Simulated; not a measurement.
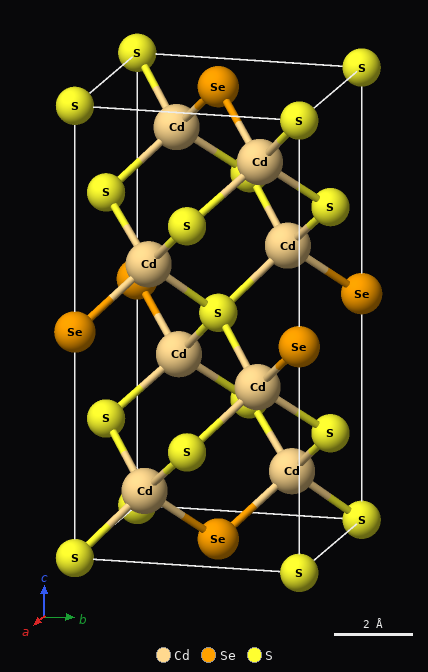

The crystal in a ball-and-stick representation, seen slightly off an axis. Atoms at the boundary of the conventional unit cell (the box) are drawn once for each face, edge or corner they touch.

Cd$_{4}$SeS$_{3}$, space group I-42m (No. 121), a = 5.99 Å, b = 5.99 Å, c = 11.98 Å, α = 90.00°, β = 90.00°, γ = 90.00°.

Computational set-up: DFT r2SCAN, scalar-relativistic, plane waves, PAW, a 500 eV plane-wave basis, k-points about 0.25 Å⁻¹ apart, Gaussian smearing of 0.02 eV, no spin polarisation.

> What is the electronic character?

A semiconductor at this level, with a gap of 1.34 eV on the k-mesh (the true edges may lie between mesh points, so the gap can be somewhat smaller).

Origin of the cell: a structure type filled with these elements by a generator (whether the compound takes this form wasn't checked). Earlier steps of the study may have refined or changed the cell and positions. It was run through an electronic-structure code as a DFT input.

Cost: the run behind this (8 atoms in its input, 2 SCF iterations) needed 27 s of wall time on 4 threads of Arm Neoverse V2, with a peak memory of 1.3 GiB. The host was shared, and the program was a development build.
